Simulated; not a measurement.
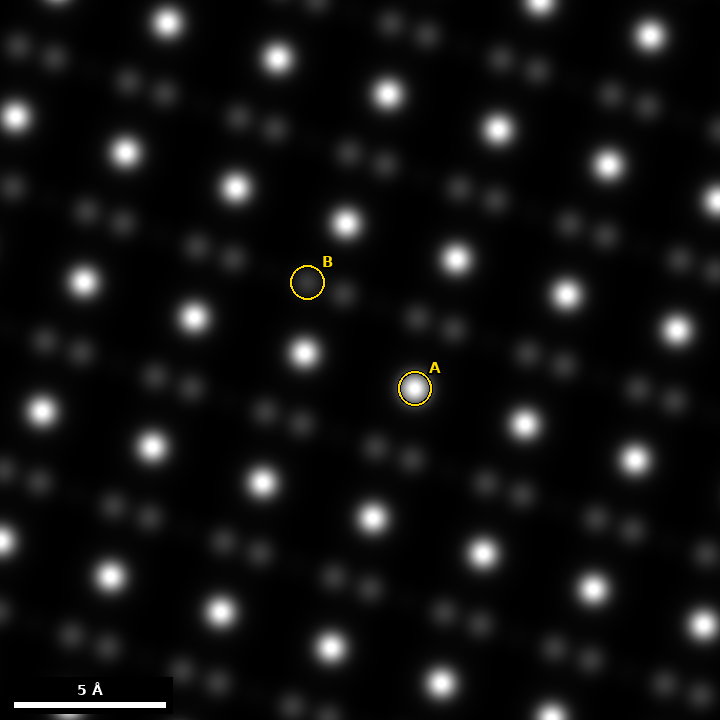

HAADF-like image of FrBr$_{2}$F (P4/mmm, No. 123) along [101]. The image is simulated as a sum over atoms of Z^1.7, blurred by a 0.78 Å probe (no channelling). The probe carries 25 % of its weight in a tail 2.5 times as wide. Structure: the geometry relaxed at fixed volume with the program, DFT PBEsol, scalar-relativistic, plane waves, PAW; the starting structure was generated, so it need not be a known form of this composition.

```
CELL_PARAMETERS angstrom
4.47820 0.00000 0.00000
0.00000 4.47820 0.00000
0.00000 0.00000 7.26405
ATOMIC_POSITIONS crystal
Br 0.50000 0.50000 0.33573
Br 0.50000 0.50000 0.66427
Fr 0.00000 0.00000 0.00000
F 0.50000 0.50000 0.00000
```

Q: What lies under each ring?

A: Fr (1 Fr per 8.53 Å along the beam; the brightest kind). B: Br (1 Br per 8.53 Å along the beam; about 20 % of the brightest peak). Brightness is counted from the darkest point of the image.

A run of the PBEsol fixed-volume relaxation behind this (4 atoms in its input) took 7.5 s (wall time) on 4 threads of Intel Xeon Platinum 8559C (Emerald Rapids), with a peak memory of 0.88 GiB. The host was shared with other jobs. The program was a development build.
